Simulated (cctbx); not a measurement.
# Structure factors of HfC: free atoms against the crystal

HfC (space group Fm3̄m, No. 225), with a = 4.661 Å. Static structure factors of the conventional cell, from a density by PBE in GPAW (a 550 eV cutoff and 9 × 9 × 9 k-points), are set against those of free spherical atoms at the same places. The cell and the atoms were relaxed with PBE first. The right panel gives the relative changes of the structure factors for X-rays and for electrons, without the weakest reflections.

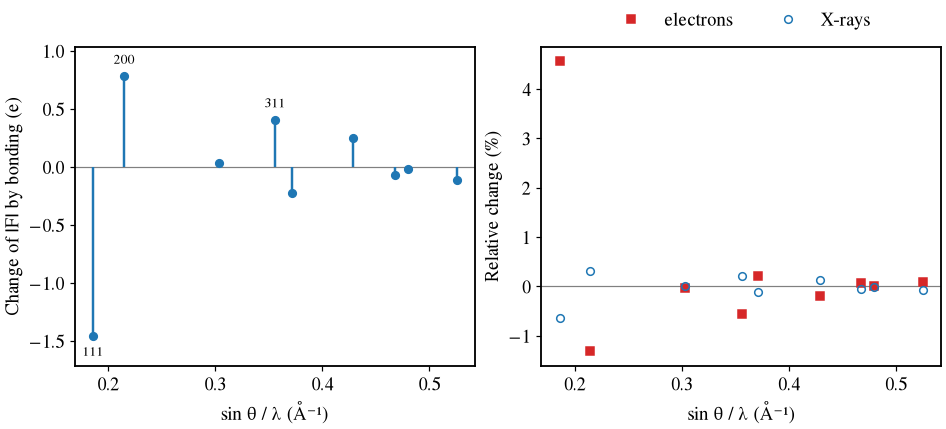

Among the reflections shown the largest change is on 111: |F| goes from 232.05 to 230.59 e, a change of −0.6 %. Past 0.36 Å⁻¹ no reflection shown changes by more than 0.41 e. The outer electrons, which bonding moves, are spread out in space, so they scatter to low angles; the compact cores rule the rest. Electrons feel the nuclei and the electrons together, and at low angles the two nearly cancel, so the same change of density weighs more: for electrons the structure factor of 111 changes by 4.6 %, for X-rays by −0.6 %.

| reflection | d (Å) | free atoms (e) | crystal (e) | change (e) |
| --- | --- | --- | --- | --- |
| 111 | 2.691 | 232.05 | 230.59 | −1.459 |
| 200 | 2.330 | 252.57 | 253.35 | 0.781 |
| 220 | 1.648 | 224.85 | 224.88 | 0.034 |
| 311 | 1.405 | 192.75 | 193.16 | 0.406 |
| 222 | 1.345 | 205.70 | 205.47 | −0.226 |
| 400 | 1.165 | 191.16 | 191.40 | 0.246 |
| 331 | 1.069 | 168.19 | 168.12 | −0.072 |
| 420 | 1.042 | 179.54 | 179.53 | −0.016 |

Unless a measurement is named, the values are calculated.

Measured cost of this study's runs, whether or not they are used above (HfC), on shared hosts:

| program | run | level | atoms | k-mesh | cutoff | hardware | wall time |
| --- | --- | --- | --- | --- | --- | --- | --- |
| GPAW | SCF and density | PBE | 2 | 9×9×9 | 550 eV | 4 MPI ranks of Arm Neoverse V1 | 6.8 s |
| cctbx | structure factors | – | – | – | – | 1 thread of Arm Neoverse V1 | 0.38 s |

Each time is that of one step. Some steps read the files of earlier runs, which need not all be listed here.
